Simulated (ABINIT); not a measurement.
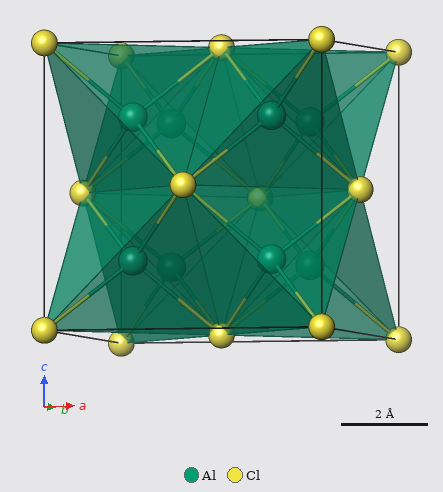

*The structure (polyhedral view of the cell 4 times as large as that of the calculation, set on its symmetry axes, seen at an oblique angle; polyhedra are completed across the faces of the cell). An atom can appear more than once, as a periodic image.*

# Run report: Al2Cl, phonons q calculation (part 1 of 2)

Al2Cl (Fm-3m, 3 atoms in the cell), computed with Kohn-Sham DFT of a periodic cell, LDA, PseudoDojo NC SR LDA v0.4 stringent, no spin polarisation (ABINIT 10.8.3).

The structure was made by swapping elements on the sites of another compound; it need not be a known phase.

Input file
```
# Datasets
ndtset 2

# Pseudopotentials
pp_dirpath "./"
pseudos "Al.upf, Cl.upf"

# Structure
acell 3*1.0
rprim
     0.0000000000     6.3638553978     6.3638553978
     6.3638553978     0.0000000000     6.3638553978
     6.3638553978     6.3638553978     0.0000000000
ntypat 2
znucl 13 17
natom 3
typat 1 1 2
chkprim 0
chksymtnons 0
tolsym 1.0e-6
xred
            1/4            1/4            1/4
            3/4            3/4            3/4
            0.0            0.0            0.0

# Plane-wave basis
ecut 28.0
ecutsm 0.5

# k points
ngkpt 4 4 4
nshiftk 4
shiftk
     0.5000000000     0.5000000000     0.5000000000
     0.5000000000     0.0000000000     0.0000000000
     0.0000000000     0.5000000000     0.0000000000
     0.0000000000     0.0000000000     0.5000000000

# Exchange and correlation
ixc 7

# Bands and occupations
nband 15
occopt 3
tsmear 0.05 eV

# SCF cycle
nstep 80

# Output
prteig 0
prtebands 0
prtwf 0
prtden 0
prtpot 0

# Dataset 1: ground state
kptopt1 1
tolvrs1 1.0e-15
prtwf1 1
tolwfr1 1.0e-14
nbdbuf1 4
nline1 6

# Dataset 2: atomic displacements at q = 0.5 0.5 0.5
rfphon2 1
rfatpol2 1 3
rfdir2 1 1 1
getwfk2 1
kptopt2 3
nqpt2 1
qpt2 1/2 1/2 1/2
tolvrs2 1.0e-7
```

Run on 1 thread of Arm Neoverse V1, 24 GiB of memory available, shared host.

Command:
```bash
abinit run.abi > log 2>&1
```

The program's output
```
.Version 10.8.3 of ABINIT
 DATASET    1 : space group Fm -3 m (#225); Bravais cF (face-center cubic)
================================================================================
 Values of the parameters that define the memory need for DATASET  1.
     intxc =       0    ionmov =       0      iscf =       7    lmnmax =       6
     lnmax =       6     mgfft =      45  mpssoang =       3    mqgrid =    3001
     natom =       3  nloc_mem =       1    nspden =       1   nspinor =       1
    nsppol =       1      nsym =      48    n1xccc =    2501    ntypat =       2
    occopt =       3   xclevel =       1
       mpw =        3660          nfft =       91125          nkpt =          10
================================================================================
================================================================================

 DATASET    2 : space group Fm -3 m (#225); Bravais cF (face-center cubic)
================================================================================
 Values of the parameters that define the memory need for DATASET  2 (RF).
     intxc =       0      iscf =       7    lmnmax =       6     lnmax =       6
     mgfft =      45  mpssoang =       3    mqgrid =    3001     natom =       3
  nloc_mem =       1    nspden =       1   nspinor =       1    nsppol =       1
      nsym =      48    n1xccc =    2501    ntypat =       2    occopt =       3
   xclevel =       1
      nfft =       91125          nkpt =         256
================================================================================
================================================================================

--------------------------------------------------------------------------------
------------- Echo of variables that govern the present computation ------------
--------------------------------------------------------------------------------
 -outvars: echo values of preprocessed input variables --------
            acell      1.0000000000E+00  1.0000000000E+00  1.0000000000E+00 Bohr
              amu      2.69815390E+01  3.54527000E+01
          chkprim           0
      chksymtnons           0
             ecut      2.80000000E+01 Hartree
           ecutsm      5.00000000E-01 Hartree
           getwfk1          0
           getwfk2          1
              ixc           7
           jdtset        1    2
                       outvar_i_n : Printing only first  50 k-points.
           kptopt1          1
           kptopt2          3
         kptrlatt        4   -4    4     -4    4    4     -4   -4    4
          kptrlen      5.09108432E+01
            natom           3
            nband1         15
            nband2         15
           nbdbuf1          4
           nbdbuf2          2
           ndtset           2
            ngfft          45      45      45
             nkpt1         10
             nkpt2        256
            nline1          6
            nline2          4
             nqpt1          0
             nqpt2          1
            nstep          80
             nsym          48
           ntypat           2
                       prtocc : prtvol=0, do not print more k-points.
           occopt           3
        optdriver1          0
        optdriver2          1
           prtden           0
        prtebands           0
           prteig           0
            prtwf1          1
            prtwf2          0
              qpt1     0.00000000E+00  0.00000000E+00  0.00000000E+00
              qpt2     5.00000000E-01  5.00000000E-01  5.00000000E-01
           rfphon1          0
           rfphon2          1
            rprim      0.0000000000E+00  6.3638553978E+00  6.3638553978E+00
                       6.3638553978E+00  0.0000000000E+00  6.3638553978E+00
                       6.3638553978E+00  6.3638553978E+00  0.0000000000E+00
           shiftk      5.00000000E-01  5.00000000E-01  5.00000000E-01
          spgroup         225
           tolsym      1.00000000E-06
           tolvrs1     1.00000000E-15
           tolvrs2     1.00000000E-07
           tolwfr1     1.00000000E-14
           tolwfr2     0.00000000E+00
           tsmear      1.83746611E-03 Hartree
            typat      1  1  2
                       outvars : Printing only first  50 k-points.
           xangst      1.6838036239E+00  1.6838036239E+00  1.6838036239E+00
                       5.0514108716E+00  5.0514108716E+00  5.0514108716E+00
                       0.0000000000E+00  0.0000000000E+00  0.0000000000E+00
            xcart      3.1819276989E+00  3.1819276989E+00  3.1819276989E+00
                       9.5457830967E+00  9.5457830967E+00  9.5457830967E+00
                       0.0000000000E+00  0.0000000000E+00  0.0000000000E+00
             xred      2.5000000000E-01  2.5000000000E-01  2.5000000000E-01
                       7.5000000000E-01  7.5000000000E-01  7.5000000000E-01
                       0.0000000000E+00  0.0000000000E+00  0.0000000000E+00
            znucl       13.00000   17.00000

================================================================================

 chkinp: Checking input parameters for consistency, jdtset=   1.

 chkinp: Checking input parameters for consistency, jdtset=   2.

================================================================================
== DATASET  1 ==================================================================

--- !DatasetInfo
iteration_state: {dtset: 1, }
dimensions: {natom: 3, nkpt: 10, mband: 15, nsppol: 1, nspinor: 1, nspden: 1, mpw: 3660, }
cutoff_energies: {ecut:  28.0, pawecutdg:  -1.0, }
electrons: {nelect:   1.30000000E+01, charge:   0.00000000E+00, occopt:   3.00000000E+00, tsmear:   1.83746611E-03, }
meta: {optdriver: 0, ionmov: 0, optcell: 0, iscf: 7, paral_kgb: 0, }
...

 Exchange-correlation functional for the present dataset will be:
  LDA: Perdew-Wang 92 LSD fit to Ceperley-Alder data - ixc=7
  J.P.Perdew and Y.Wang, PRB 45, 13244 (1992)

 Real(R)+Recip(G) space primitive vectors, cartesian coordinates (Bohr,Bohr^-1):
 R(1)=  0.0000000  6.3638554  6.3638554  G(1)= -0.0785687  0.0785687  0.0785687
 R(2)=  6.3638554  0.0000000  6.3638554  G(2)=  0.0785687 -0.0785687  0.0785687
 R(3)=  6.3638554  6.3638554  0.0000000  G(3)=  0.0785687  0.0785687 -0.0785687
 Unit cell volume ucvol=  5.1545518E+02 bohr^3
 Angles (23,13,12)=  6.00000000E+01  6.00000000E+01  6.00000000E+01 degrees

 getcut: wavevector=  0.0000  0.0000  0.0000  ngfft=  45  45  45
         ecut(hartree)=     28.000   => boxcut(ratio)=   2.05245

--- Pseudopotential description ------------------------------------------------
- pspini: atom type   1  psp file is ./Al.upf
  13.00000   3.00000  180309                  znucl, zion, pspdat
12 -1012 2 -1 1854                            pspcod,pspxc,lmax,lloc,mmax
     nproj     2     2     2

- pspini: atom type   2  psp file is ./Cl.upf
  17.00000   7.00000  180309                  znucl, zion, pspdat
12 -1012 2 -1 1016                            pspcod,pspxc,lmax,lloc,mmax
     nproj     2     2     2

   1.30440153E+02                                ecore*ucvol(ha*bohr**3)
--------------------------------------------------------------------------------

================================================================================

--- !BeginCycle
iteration_state: {dtset: 1, }
solver: {iscf: 7, nstep: 80, nline: 6, wfoptalg: 0, }
tolerances: {tolwfr: 1.00E-14, tolvrs: 1.00E-15, }
...

     iter   Etot(hartree)      deltaE(h)  residm     vres2
 ETOT  1  -21.058315592423    -2.106E+01 7.510E-03 6.017E+01
 ETOT  2  -21.071777035554    -1.346E-02 3.212E-06 1.005E+01
 ETOT  3  -21.073798218813    -2.021E-03 4.200E-05 7.282E-01
 ETOT  4  -21.073887289541    -8.907E-05 2.748E-06 3.454E-03
 ETOT  5  -21.073887608227    -3.187E-07 1.147E-08 7.056E-04
 ETOT  6  -21.073887675595    -6.737E-08 3.803E-09 8.091E-05
 ETOT  7  -21.073887687240    -1.165E-08 2.986E-10 7.339E-08
 ETOT  8  -21.073887687252    -1.181E-11 3.729E-13 5.498E-09
 ETOT  9  -21.073887687253    -1.478E-12 1.983E-14 2.119E-12
 ETOT 10  -21.073887687252     1.602E-12 8.153E-15 1.152E-13
 ETOT 11  -21.073887687251     3.197E-13 8.134E-15 2.201E-15
 ETOT 12  -21.073887687253    -1.997E-12 8.129E-15 5.790E-18

 At SCF step   12  max residual=  8.13E-15 < tolwfr=  1.00E-14 AND vres2   =  5.79E-18 < tolvrs=  1.00E-15 =>converged.

 Cartesian components of stress tensor (hartree/bohr^3)
  sigma(1 1)= -1.31684081E-06  sigma(3 2)=  0.00000000E+00
  sigma(2 2)= -1.31684081E-06  sigma(3 1)=  0.00000000E+00
  sigma(3 3)= -1.31684081E-06  sigma(2 1)=  0.00000000E+00

--- !ResultsGS
iteration_state: {dtset: 1, }
comment   : Summary of ground state results
lattice_vectors:
- [  0.0000000,   6.3638554,   6.3638554, ]
- [  6.3638554,   0.0000000,   6.3638554, ]
- [  6.3638554,   6.3638554,   0.0000000, ]
lattice_lengths: [   8.99985,    8.99985,    8.99985, ]
lattice_angles: [ 60.000,  60.000,  60.000, ] # degrees, (23, 13, 12)
lattice_volume:   5.1545518E+02
convergence: {deltae: -1.997E-12, res2:  5.790E-18, residm:  8.129E-15, diffor: null, }
etotal    :  -2.10738877E+01
entropy   :   0.00000000E+00
fermie    :   1.43883965E-01
cartesian_stress_tensor: # hartree/bohr^3
- [ -1.31684081E-06,   0.00000000E+00,   0.00000000E+00, ]
- [  0.00000000E+00,  -1.31684081E-06,   0.00000000E+00, ]
- [  0.00000000E+00,   0.00000000E+00,  -1.31684081E-06, ]
pressure_GPa:   3.8743E-02
xred      :
- [  2.5000E-01,   2.5000E-01,   2.5000E-01, Al]
- [  7.5000E-01,   7.5000E-01,   7.5000E-01, Al]
- [  0.0000E+00,   0.0000E+00,   0.0000E+00, Cl]
cartesian_forces: # hartree/bohr
- [ -0.00000000E+00,  -0.00000000E+00,  -0.00000000E+00, ]
- [ -0.00000000E+00,  -0.00000000E+00,  -0.00000000E+00, ]
- [ -0.00000000E+00,  -0.00000000E+00,  -0.00000000E+00, ]
force_length_stats: {min:   0.00000000E+00, max:   0.00000000E+00, mean:   0.00000000E+00, }
...

 Integrated electronic density in atomic spheres:
 ------------------------------------------------
 Atom  Sphere_radius  Integrated_density
    1        2.00000          0.80744779
    2        2.00000          0.80744779
    3        2.00000          5.05061083
================================================================================

 ----iterations are completed or convergence reached----

 Mean square residual over all n,k,spin=   22.488E-16; max=  81.293E-16
 reduced coordinates (array xred) for    3 atoms
       0.250000000000      0.250000000000      0.250000000000
       0.750000000000      0.750000000000      0.750000000000
       0.000000000000      0.000000000000      0.000000000000
 rms dE/dt=  0.0000E+00; max dE/dt=  0.0000E+00; dE/dt below (all hartree)
    1       0.000000000000      0.000000000000      0.000000000000
    2       0.000000000000      0.000000000000      0.000000000000
    3       0.000000000000      0.000000000000      0.000000000000

 cartesian coordinates (angstrom) at end:
    1      1.68380362385659     1.68380362385659     1.68380362385659
    2      5.05141087156977     5.05141087156977     5.05141087156977
    3      0.00000000000000     0.00000000000000     0.00000000000000

 cartesian forces (hartree/bohr) at end:
    1     -0.00000000000000    -0.00000000000000    -0.00000000000000
    2     -0.00000000000000    -0.00000000000000    -0.00000000000000
    3     -0.00000000000000    -0.00000000000000    -0.00000000000000
 frms,max,avg= 0.0000000E+00 0.0000000E+00   0.000E+00  0.000E+00  0.000E+00 h/b

 cartesian forces (eV/Angstrom) at end:
    1     -0.00000000000000    -0.00000000000000    -0.00000000000000
    2     -0.00000000000000    -0.00000000000000    -0.00000000000000
    3     -0.00000000000000    -0.00000000000000    -0.00000000000000
 frms,max,avg= 0.0000000E+00 0.0000000E+00   0.000E+00  0.000E+00  0.000E+00 e/A
 length scales=  1.000000000000  1.000000000000  1.000000000000 bohr
              =  0.529177210544  0.529177210544  0.529177210544 angstroms
 Fermi (or HOMO) energy (hartree) =   0.14388   Average Vxc (hartree)=  -0.31783
 Eigenvalues (hartree) for nkpt=  10  k points:
 kpt#   1, nband= 15, wtk=  0.09375, kpt= -0.1250 -0.2500  0.0000 (reduced coord)
  -0.46856   -0.10540   -0.05407   -0.05278    0.00289    0.07312    0.16436    0.16653
   0.21097    0.24270    0.29516    0.32104    0.38233    0.39219    0.43362
      occupation numbers for kpt#   1
   2.00000    2.00000    2.00000    2.00000    2.00000    2.00000    0.00003    0.00001
   0.00000    0.00000    0.00000    0.00000    0.00000    0.00000    0.00000
 prteigrs : prtvol=0 or 1, do not print more k-points.
```
